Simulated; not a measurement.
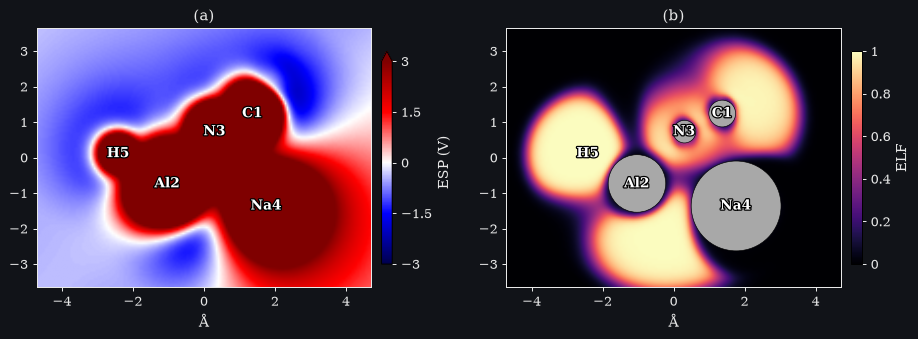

*CHAlNNa. (a) molecular electrostatic potential; (b) ELF on the molecular plane. Grey discs cover the atomic cores in the ELF map.*

Geometry: PBE0-D3(BJ)/def2-SVP.

The calculation used isolated molecule in a Gaussian basis; Kohn-Sham density functional theory, functional PBE0.

```xyz
5

C    -2.2730    1.0415   -0.5871
Al    0.7709    1.6253   -0.7768
N    -1.1999    1.4532   -0.8513
Na   -0.5511   -0.2871    0.8949
H     1.0239    2.7953   -1.8669
```

Q: Read the bonding off the picture.

A: Atoms in the plane: C, Al, N, Na and H. C–N (1.18 Å): the ELF peaks at about 0.90 between the atoms (a multiple bond). Al–N (1.98 Å): the ELF peaks at about 0.95 in the valence shell of N, 0.7 Å from its nucleus, and is about 0.60 at the midpoint. Na–N (2.55 Å): the ELF peaks at about 0.75 in the valence shell of N, 0.7 Å from its nucleus, and is about 0.15 at the midpoint (a closed-shell, largely ionic contact). C–Na (2.63 Å): the ELF peaks at about 0.65 in the valence shell of C, 0.8 Å from its nucleus, and is about 0.20 at the midpoint. Na–Al (2.86 Å): the ELF peaks at about 0.70 in the valence shell of Al, 1.3 Å from its nucleus, and is about 0.60 at the midpoint. Outside the dense part of the molecule the potential is most negative (−1.9 V) near C1.

The run behind this (5 atoms in its input) took 12 s (wall time) on one thread of Intel Xeon at 2.5 GHz (Skylake/Cascade Lake). Launch command: `dft run input.yaml --threads 1 --pin off --max-ram 2610MiB --events-out events.jsonl --progress --plain --runs-dir runs`. The host was shared, so the time is rough. The program was a development build.
